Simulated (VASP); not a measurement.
# Converging a slab model of Li(100), part 2 of 5

Wanted: the error that each setting leaves in the work function or ionisation potential of Li(100).

VASP 6.6.1, plane waves and PAW; the level of theory is named at each step.

So far, highest filled level below the vacuum (eV): step 2 (the base run) 3.04; step 3 (another mesh, mesh points along a 2, k-mesh 2×2×1) 3.50.

## (4) Another mesh, mesh points along a 4, k-mesh 4×4×1

Level of this step: PBEsol; plane waves and PAW (Li) (VASP).

INCAR

```
SYSTEM = Li
PREC = Normal
ENCUT = 350
EDIFF = 1E-06
NELM = 120
ISMEAR = 1
SIGMA = 0.1
LREAL = .FALSE.
ALGO = Normal
GGA = PS
NBANDS = 10
LORBIT = 11
LWAVE = .FALSE.
LCHARG = .FALSE.
KPAR = 2
NCORE = 2
IDIPOL = 3
LDIPOL = .TRUE.
DIPOL = 0.5 0.5 0.5
LVHAR = .TRUE.
LVACPOTAV = .TRUE.
```

POSCAR

```
Li
1.0
    3.4900000000      0.0000000000      0.0000000000
    0.0000000000      3.4900000000      0.0000000000
    0.0000000000      0.0000000000     28.4700000000
Li
7
Direct
    0.0000000000      0.0000000000      0.3161222339
    0.5000000000      0.5000000000      0.3774148226
    0.0000000000      0.0000000000      0.4387074113
    0.5000000000      0.5000000000      0.5000000000
    0.0000000000      0.0000000000      0.5612925887
    0.5000000000      0.5000000000      0.6225851774
    0.0000000000      0.0000000000      0.6838777661
```

KPOINTS

```
Automatic mesh
0
Gamma
4 4 1
0 0 0
```

Potentials, in the order of the species: Li (PBE family, release 64).

The run is started by

```console
> mpirun -np 4 vasp_std
```

What it wrote:

```text
[banner, memory and clock lines left out]
running    4 mpi-ranks, on    1 nodes
[...]
[... a notice as in an earlier step ...]

 LDA part: xc-table for (Slater+PW92), standard interpolation
 POSCAR, INCAR and KPOINTS ok, starting setup
[...]
entering main loop
       N       E                     dE             d eps       ncg     rms          rms(c)
DAV:   1    -0.351579141696E+01   -0.35158E+01   -0.14013E+03   120   0.282E+02
DAV:   2    -0.137449993930E+02   -0.10229E+02   -0.92152E+01   184   0.428E+01
DAV:   3    -0.142611130504E+02   -0.51611E+00   -0.49096E+00   156   0.873E+00
DAV:   4    -0.142818813252E+02   -0.20768E-01   -0.20719E-01   184   0.226E+00
[...]
DAV:  21    -0.128268273952E+02   -0.55464E-05   -0.47537E-07   112   0.130E-03    0.220E-04
DAV:  22    -0.128268292493E+02   -0.18541E-05   -0.12851E-07   106   0.674E-04    0.107E-04
DAV:  23    -0.128268294270E+02   -0.17769E-06   -0.23492E-08    86   0.295E-04
 [... a notice as in an earlier step ...]

   1 F= -.12826829E+02 E0= -.12821781E+02  d E =-.151443E-01
```

The job ended after 2.6 s (4 MPI ranks of Intel Xeon 6975P-C (Granite Rapids), shared host; peak memory 0.6 GiB).

Parts of OUTCAR (step 4):

```text
  Total       -0.6369721     -0.6369721     -0.8709028      0.0000000      0.0000000      0.0000000
  in kB       -2.9430161     -2.9430161     -4.0238513      0.0000000      0.0000000      0.0000000
  external PRESSURE =      -3.3032945 kB  Pullay stress =       0.0000000 kB

 POSITION                                       TOTAL-FORCE (eV/Angst)
 -----------------------------------------------------------------------------------
      0.00000      0.00000      9.00000         0.000000     -0.000000     -0.015623
      1.74500      1.74500     10.74500         0.000000      0.000000      0.160390
      0.00000      0.00000     12.49000         0.000000     -0.000000     -0.024937
      1.74500      1.74500     14.23500         0.000000     -0.000000      0.000000
      0.00000      0.00000     15.98000        -0.000000     -0.000000      0.024937
      1.74500      1.74500     17.72500         0.000000      0.000000     -0.160390
      0.00000      0.00000     19.47000        -0.000000     -0.000000      0.015623
 -----------------------------------------------------------------------------------
    total drift:                               -0.000000     -0.000000     -0.000000

  FREE ENERGIE OF THE ION-ELECTRON SYSTEM (eV)
  ---------------------------------------------------
  free  energy   TOTEN  =       -12.8268294270 eV

  energy  without entropy=      -12.8116851762  energy(sigma->0) =      -12.82178134

[... 1 part as in an earlier step ...]

[... 2 further parts left out ...]
[key lines of the parts left out:]
E-fermi :  -1.5759
```

Against the base run its depth below the vacuum changes by +0.04 eV and the energy by +18.1 meV an atom.

## (5) Another mesh, mesh points along a 10, k-mesh 10×10×1

INCAR: that of step 4 with these lines changed.

```diff
@@ -14,4 +14,3 @@
 LCHARG = .FALSE.
-KPAR = 2
-NCORE = 2
+KPAR = 4
 IDIPOL = 3
```

POSCAR is that of step 4.

KPOINTS

```
Automatic mesh
0
Gamma
10 10 1
0 0 0
```

The run is started by

```console
> mpirun -np 4 vasp_std
```

What it wrote:

```text
[banner, memory and clock lines left out]
running    4 mpi-ranks, on    1 nodes
[...]
[... a notice as in an earlier step ...]

 LDA part: xc-table for (Slater+PW92), standard interpolation
 POSCAR, INCAR and KPOINTS ok, starting setup
[...]
entering main loop
       N       E                     dE             d eps       ncg     rms          rms(c)
DAV:   1    -0.502658813246E+01   -0.50266E+01   -0.14067E+03   420   0.282E+02
DAV:   2    -0.138228555655E+02   -0.87963E+01   -0.83570E+01   650   0.367E+01
DAV:   3    -0.142055832040E+02   -0.38273E+00   -0.37530E+00   586   0.791E+00
DAV:   4    -0.142164516353E+02   -0.10868E-01   -0.10831E-01   664   0.152E+00
[...]
DAV:  21    -0.129473371603E+02   -0.21384E-05   -0.15895E-07   422   0.943E-04    0.168E-04
DAV:  22    -0.129473386743E+02   -0.15141E-05   -0.15538E-07   384   0.712E-04    0.318E-05
DAV:  23    -0.129473387036E+02   -0.29242E-07   -0.33742E-09   342   0.213E-04
 [... a notice as in an earlier step ...]

   1 F= -.12947339E+02 E0= -.12947263E+02  d E =-.228378E-03
```

Run time: 5.8 s. Hardware: 4 MPI ranks; peak memory 0.75 GiB; 21 s of CPU time.

Parts of OUTCAR (step 5):

```text
  Total       -1.2291020     -1.2291020      0.0303123      0.0000000      0.0000000      0.0000000
  in kB       -5.6788473     -5.6788473      0.1400528      0.0000000      0.0000000      0.0000000
  external PRESSURE =      -3.7392139 kB  Pullay stress =       0.0000000 kB

 POSITION                                       TOTAL-FORCE (eV/Angst)
 -----------------------------------------------------------------------------------
      0.00000      0.00000      9.00000         0.000000      0.000000     -0.040765
      1.74500      1.74500     10.74500         0.000000      0.000000      0.071477
      0.00000      0.00000     12.49000         0.000000      0.000000     -0.029832
      1.74500      1.74500     14.23500         0.000000      0.000000      0.000000
      0.00000      0.00000     15.98000         0.000000      0.000000      0.029832
      1.74500      1.74500     17.72500        -0.000000      0.000000     -0.071477
      0.00000      0.00000     19.47000        -0.000000      0.000000      0.040765
 -----------------------------------------------------------------------------------
    total drift:                               -0.000000     -0.000000     -0.000000

  FREE ENERGIE OF THE ION-ELECTRON SYSTEM (eV)
  ---------------------------------------------------
  free  energy   TOTEN  =       -12.9473387036 eV

  energy  without entropy=      -12.9471103259  energy(sigma->0) =      -12.94726258

[... 1 part as in an earlier step ...]

[... 2 further parts left out ...]
[key lines of the parts left out:]
E-fermi :  -1.4833
```

Against the base run its depth below the vacuum changes by -0.00 eV and the energy by +0.1 meV an atom.

## (6) The series together

Times are for 4 MPI ranks of Intel Xeon 6975P-C (Granite Rapids), shared host. Results by setting:

```csv
no.,mesh points along a,highest filled level below the vacuum (eV),energy at zero smearing (eV),time,memory (GiB)
1,2,3.498,-12.22,1.8 s,0.45
2,4,3.075,-12.82,2.6 s,0.6
3,10,3.032,-12.95,5.8 s,0.75
```

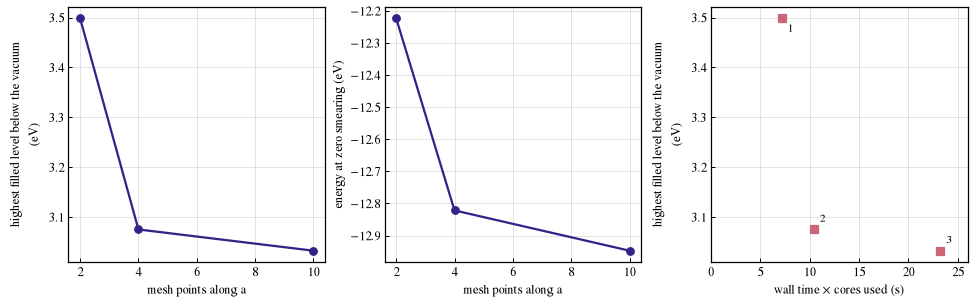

The series as plots; the last panel sets the first result against cost, with the runs numbered as in the table.

## (7) Another vacuum, vacuum width 5

Too little vacuum lets the faces of neighbouring images overlap, and too much only costs plane waves.

INCAR is that of step 5.

POSCAR

```
Li
1.0
    3.4900000000      0.0000000000      0.0000000000
    0.0000000000      3.4900000000      0.0000000000
    0.0000000000      0.0000000000     15.4700000000
Li
7
Direct
    0.0000000000      0.0000000000      0.1616031028
    0.5000000000      0.5000000000      0.2744020685
    0.0000000000      0.0000000000      0.3872010343
    0.5000000000      0.5000000000      0.5000000000
    0.0000000000      0.0000000000      0.6127989657
    0.5000000000      0.5000000000      0.7255979315
    0.0000000000      0.0000000000      0.8383968972
```

KPOINTS

```
Automatic mesh
0
Gamma
7 7 1
0 0 0
```

The run is started by

```console
> mpirun -np 4 vasp_std
```

What it wrote:

```text
[... set-up lines as in an earlier step ...]
 entering main loop
       N       E                     dE             d eps       ncg     rms          rms(c)
DAV:   1    -0.772557475041E+01   -0.77256E+01   -0.14097E+03   200   0.306E+02
DAV:   2    -0.138857750340E+02   -0.61602E+01   -0.58374E+01   280   0.337E+01
DAV:   3    -0.141175991481E+02   -0.23182E+00   -0.22258E+00   266   0.647E+00
DAV:   4    -0.141204612838E+02   -0.28621E-02   -0.28618E-02   280   0.835E-01
DAV:   5    -0.141205031135E+02   -0.41830E-04   -0.41829E-04   278   0.841E-02    0.168E+00
DAV:   6    -0.132921980588E+02    0.82831E+00   -0.10776E+01   224   0.474E+00    0.121E+00
DAV:   7    -0.130761519966E+02    0.21605E+00   -0.20397E+00   258   0.260E+00    0.506E-01
DAV:   8    -0.130273326347E+02    0.48819E-01   -0.58972E-01   222   0.137E+00    0.257E-01
DAV:   9    -0.130173534771E+02    0.99792E-02   -0.20538E-01   246   0.844E-01    0.111E-01
DAV:  10    -0.130159413351E+02    0.14121E-02   -0.99457E-03   226   0.284E-01    0.476E-02
DAV:  11    -0.130152688214E+02    0.67251E-03   -0.61410E-03   220   0.153E-01    0.231E-02
DAV:  12    -0.130152514925E+02    0.17329E-04   -0.54593E-04   222   0.706E-02    0.457E-03
DAV:  13    -0.130152515697E+02   -0.77189E-07   -0.43816E-05   254   0.211E-02    0.286E-03
DAV:  14    -0.130152513044E+02    0.26530E-06   -0.69822E-06   230   0.870E-03
 -----------------------------------------------------------------------------
|                                                                             |
|           W    W    AA    RRRRR   N    N  II  N    N   GGGG   !!!           |
|           W    W   A  A   R    R  NN   N  II  NN   N  G    G  !!!           |
|           W    W  A    A  R    R  N N  N  II  N N  N  G       !!!           |
|           W WW W  AAAAAA  RRRRR   N  N N  II  N  N N  G  GGG   !            |
|           WW  WW  A    A  R   R   N   NN  II  N   NN  G    G                |
|           W    W  A    A  R    R  N    N  II  N    N   GGGG   !!!           |
|                                                                             |
|     The minimum charge density times volume of the cell along the axis      |
|     of the dipole correction is larger 1E-1, which could mean that your     |
|     workfunction is not accurate as there is no field free region in        |
|     your cell. Please consider either increasing the size of your cell      |
|     along the dipole correction (vacuum dimension) or perhaps               |
|     increasing the precision of your calculation.                           |
|                                                                             |
 -----------------------------------------------------------------------------

 [... a notice as in an earlier step ...]

   1 F= -.13015251E+02 E0= -.13015585E+02  d E =0.100146E-02
 -----------------------------------------------------------------------------
|                                                                             |
|           W    W    AA    RRRRR   N    N  II  N    N   GGGG   !!!           |
|           W    W   A  A   R    R  NN   N  II  NN   N  G    G  !!!           |
|           W    W  A    A  R    R  N N  N  II  N N  N  G       !!!           |
|           W WW W  AAAAAA  RRRRR   N  N N  II  N  N N  G  GGG   !            |
|           WW  WW  A    A  R   R   N   NN  II  N   NN  G    G                |
|           W    W  A    A  R    R  N    N  II  N    N   GGGG   !!!           |
|                                                                             |
|     The minimum charge density times volume of the cell along the axis      |
|     of the dipole correction is larger 1E-1, which could mean that your     |
|     workfunction is not accurate as there is no field free region in        |
|     your cell. Please consider either increasing the size of your cell      |
|     along the dipole correction (vacuum dimension) or perhaps               |
|     increasing the precision of your calculation.                           |
|                                                                             |
 -----------------------------------------------------------------------------

 [... a notice as in an earlier step ...]
```

Run time: 1.8 s. Hardware: 4 MPI ranks; peak memory 0.52 GiB; 5.4 s of CPU time.

OUTCAR, selected parts (step 7):

```text
   ENCUT  =  350.0 eV  25.72 Ry    5.07 a.u.   5.32  5.32 23.60*2*pi/ulx,y,z

   NELECT =       7.0000    total number of electrons

 dipolmoment           0.000000      0.000000      0.000000 electrons x Angstroem

 E-fermi :  -0.3680

 k-point     1 :       0.0000    0.0000    0.0000
  band No.  band energies     occupation
      1      -3.6841      2.00000
      2      -3.2609      2.00000
      3      -2.6126      2.00000
      4      -1.4087      2.00000
      5      -0.9002      2.00000
      6       1.2800     -0.00000
      7       1.4275     -0.00000
      8       4.2887      0.00000
      9       5.2228      0.00000
     10       5.2228      0.00000

  Total       -1.3043063     -1.3043063     -0.0505751      0.0000000      0.0000000      0.0000000
  in kB      -11.0904456    -11.0904456     -0.4300377      0.0000000      0.0000000      0.0000000
  external PRESSURE =      -7.5369763 kB  Pullay stress =       0.0000000 kB

 POSITION                                       TOTAL-FORCE (eV/Angst)
 -----------------------------------------------------------------------------------
      0.00000      0.00000      2.50000         0.000000     -0.000000     -0.164726
      1.74500      1.74500      4.24500        -0.000000     -0.000000      0.131685
      0.00000      0.00000      5.99000         0.000000      0.000000      0.003703
      1.74500      1.74500      7.73500         0.000000      0.000000      0.000000
      0.00000      0.00000      9.48000        -0.000000      0.000000     -0.003703
      1.74500      1.74500     11.22500         0.000000      0.000000     -0.131685
      0.00000      0.00000     12.97000         0.000000     -0.000000      0.164726
 -----------------------------------------------------------------------------------
    total drift:                                0.000000     -0.000000      0.000000

  FREE ENERGIE OF THE ION-ELECTRON SYSTEM (eV)
  ---------------------------------------------------
  free  energy   TOTEN  =       -13.0152513044 eV

  energy  without entropy=      -13.0162527675  energy(sigma->0) =      -13.01558513

[... 3 parts as in an earlier step ...]

[... 13 further parts left out ...]
```

Numbers from this step:

- electronic cycles: 14
- free energy (TOTEN): -13.02 eV
- energy at zero smearing: -13.02 eV
- Fermi energy: -0.368 eV

Force by atom:

```csv
atom,x (eV/Å),y (eV/Å),z (eV/Å),size
Li1,0.000,0.000,-0.165,0.165
Li2,0.000,0.000,0.132,0.132
Li3,0.000,0.000,0.004,0.004
Li4,0.000,0.000,0.000,0.000
Li5,0.000,0.000,-0.004,0.004
Li6,0.000,0.000,-0.132,0.132
Li7,0.000,0.000,0.165,0.165
```

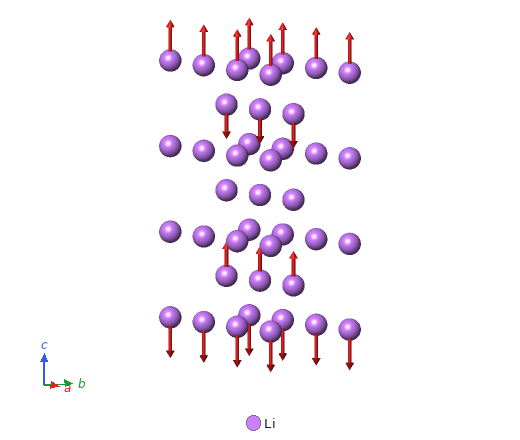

Force as arrows, the longest 0.165 eV/Å. 3×1×1 cells are drawn. Some periodic images of atoms are drawn too.

The program found no flat vacuum in this gap and printed no vacuum level, so no level below the vacuum can be given.

## (8) Another vacuum, vacuum width 8

INCAR is that of step 7.

POSCAR

```
Li
1.0
    3.4900000000      0.0000000000      0.0000000000
    0.0000000000      3.4900000000      0.0000000000
    0.0000000000      0.0000000000     18.4700000000
Li
7
Direct
    0.0000000000      0.0000000000      0.2165674066
    0.5000000000      0.5000000000      0.3110449377
    0.0000000000      0.0000000000      0.4055224689
    0.5000000000      0.5000000000      0.5000000000
    0.0000000000      0.0000000000      0.5944775311
    0.5000000000      0.5000000000      0.6889550623
    0.0000000000      0.0000000000      0.7834325934
```

KPOINTS is that of step 7.

The run is started by

```console
> mpirun -np 4 vasp_std
```

What it wrote:

```text
[... set-up lines as in an earlier step ...]
 entering main loop
       N       E                     dE             d eps       ncg     rms          rms(c)
DAV:   1    -0.714361919270E+01   -0.71436E+01   -0.14221E+03   200   0.298E+02
DAV:   2    -0.139029055388E+02   -0.67593E+01   -0.64442E+01   272   0.336E+01
DAV:   3    -0.142021034947E+02   -0.29920E+00   -0.29814E+00   292   0.686E+00
DAV:   4    -0.142070718562E+02   -0.49684E-02   -0.49679E-02   294   0.106E+00
[...]
DAV:  15    -0.129507249248E+02   -0.25200E-04   -0.16428E-04   236   0.271E-02    0.193E-03
DAV:  16    -0.129507327135E+02   -0.77887E-05   -0.18708E-05   236   0.171E-02    0.448E-04
DAV:  17    -0.129507329273E+02   -0.21384E-06   -0.68785E-07   258   0.288E-03
 [... a notice as in an earlier step ...]

   1 F= -.12950733E+02 E0= -.12951842E+02  d E =0.332648E-02
 [... a notice as in an earlier step ...]
```

Run time: 2.4 s. Hardware: 4 MPI ranks; peak memory 0.57 GiB.

OUTCAR, selected parts (step 8):

```text
  Total       -0.9359848     -0.9359848     -0.5344006      0.0000000      0.0000000      0.0000000
  in kB       -6.6659438     -6.6659438     -3.8059210      0.0000000      0.0000000      0.0000000
  external PRESSURE =      -5.7126029 kB  Pullay stress =       0.0000000 kB

 POSITION                                       TOTAL-FORCE (eV/Angst)
 -----------------------------------------------------------------------------------
      0.00000      0.00000      4.00000        -0.000000      0.000000     -0.035424
      1.74500      1.74500      5.74500        -0.000000     -0.000000      0.116449
      0.00000      0.00000      7.49000         0.000000      0.000000      0.008668
      1.74500      1.74500      9.23500         0.000000      0.000000      0.000000
      0.00000      0.00000     10.98000        -0.000000      0.000000     -0.008668
      1.74500      1.74500     12.72500         0.000000     -0.000000     -0.116449
      0.00000      0.00000     14.47000         0.000000      0.000000      0.035424
 -----------------------------------------------------------------------------------
    total drift:                                0.000000     -0.000000     -0.000000

  FREE ENERGIE OF THE ION-ELECTRON SYSTEM (eV)
  ---------------------------------------------------
  free  energy   TOTEN  =       -12.9507329273 eV

  energy  without entropy=      -12.9540594031  energy(sigma->0) =      -12.95184175

[... 1 part as in an earlier step ...]

[... 2 further parts left out ...]
[key lines of the parts left out:]
E-fermi :  -0.6788
```

The program found no flat vacuum in this gap and printed no vacuum level, so no level below the vacuum can be given.

(Part 2 of 5 ends here.)

[Lines on the potential files, build, host, timing and source positions are cut from VASP's logs without a mark.]

[Logs are printed without paths, hosts, clocks, repeated set-up lines and the standing remarks that a program may print on its own settings, such as how far it seeks lower states.]

[Hosts, paths, dates, database ids (printed as entryN), source tags and the programs' standing remarks are cut or masked in the printed files.]

[Runs that stopped without an error message from VASP are left out.]

[In band tables of VASP the shares of atoms and orbitals are scaled to a sum of 1 inside the atoms' spheres.]
